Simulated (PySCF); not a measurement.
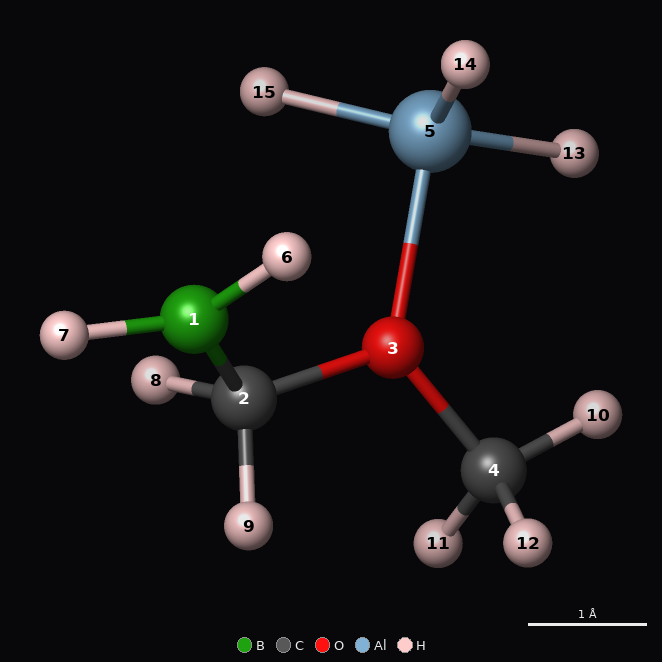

Atoms carry their numbers in the input. Geometry: an image of a reaction path computed with GFN2-xTB, not a minimum.

What are the angles B1–C2–O3, B1–C2–H8, B1–C2–H9, C2–B1–H7, C2–O3–Al5, O3–C2–H8, O3–C2–H9, O3–C4–H10, O3–C4–H12, O3–Al5–H13, O3–Al5–H14, O3–Al5–H15?

| angle | degrees |
| --- | --- |
| B1–C2–O3 | 115.1 |
| B1–C2–H8 | 111.5 |
| B1–C2–H9 | 107.7 |
| C2–B1–H7 | 117.5 |
| C2–O3–Al5 | 120.0 |
| O3–C2–H8 | 107.6 |
| O3–C2–H9 | 108.7 |
| O3–C4–H10 | 106.3 |
| O3–C4–H12 | 110.9 |
| O3–Al5–H13 | 96.6 |
| O3–Al5–H14 | 103.8 |
| O3–Al5–H15 | 97.0 |

The PBE0/pcSseg-1 NMR shielding run behind this (15 atoms in its input) took 19 s on one thread of Arm Neoverse N1, with a peak memory of 0.82 GiB. The host was shared with other jobs.
